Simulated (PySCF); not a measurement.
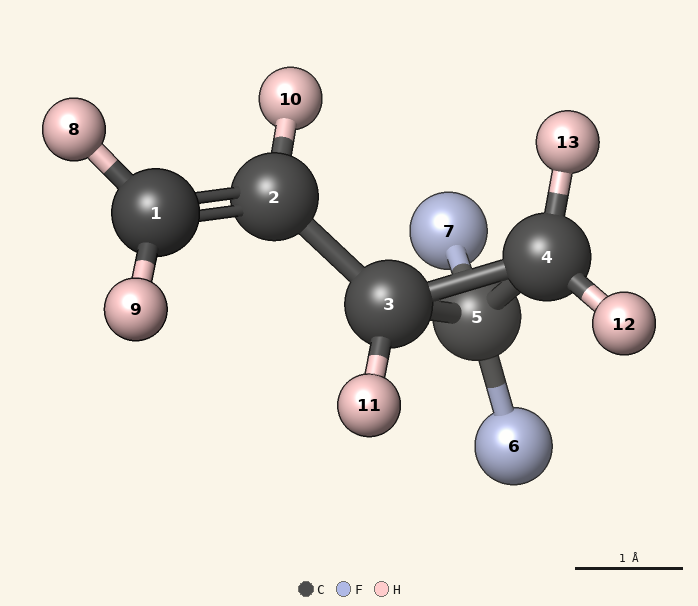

Computed geometry: PBE0-D3(BJ)/def2-SVP optimisation. No frequency run is at hand to confirm it as a minimum.

### How are the neighbours of atom 1 arranged?

C1 has 3 neighbours (C2 at 1.33, H8 at 1.09, H9 at 1.09 Å); the arrangement is trigonal planar.

### Describe the coordination of atom 2.

C2 has 3 neighbours (C1 at 1.33, C3 at 1.47, H10 at 1.10 Å); the arrangement is trigonal planar.

### Which bond is the longest?

C3–C4, 1.547 Å.

### What is the dihedral angle C2–C3–C4–C5?

109° in size, that is anticlinal.

The PBE0-D3(BJ)/def2-SVP geometry optimisation behind this (13 atoms in its input) needed 2 min on one thread of Arm Neoverse N1, with a peak memory of 0.5 GiB. The host was shared with other jobs, which can slow a run.
